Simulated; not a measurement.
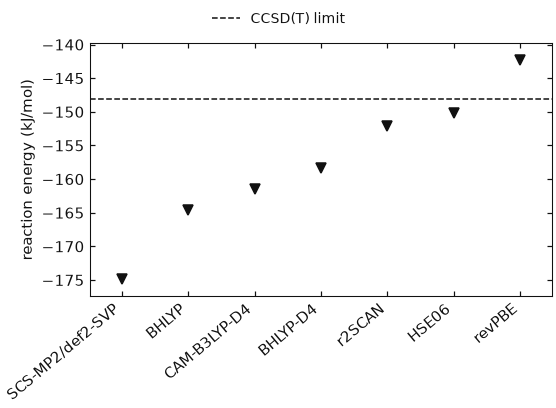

Electronic reaction energy of BSi₂H₆Cl ([SiH3][SiH2]BCl) + NH₃ (N) → BNH₃Cl (NBCl) + Si₂H₆ ([SiH3][SiH3]) (SMILES in brackets) at several levels (functionals in def2-TZVPP unless a basis is named), isolated molecules at PBE0-D4 triple-zeta geometries, minima by their frequencies, no zero-point or thermal terms. The line is frozen-core CCSD(T) at the basis limit (MP2 extrapolated from triple and quadruple zeta, plus CCSD(T) less MP2 in a smaller set). No dispersion term is added to BHLYP, r2SCAN, HSE06 and revPBE. The distance of SCS-MP2/def2-SVP to the limit includes basis error.

Question: Which level comes closest to the line (CCSD(T) limit), and which misses most?

Answer: Closest HSE06 (−150.1 kJ/mol), against −148.1 kJ/mol; farthest SCS-MP2/def2-SVP (−174.8 kJ/mol).

Question: What range do the values span, the line included?

Answer: From −174.8 kJ/mol (SCS-MP2/def2-SVP) to −142.4 kJ/mol (revPBE).

Note: one conformer of each flexible molecule.
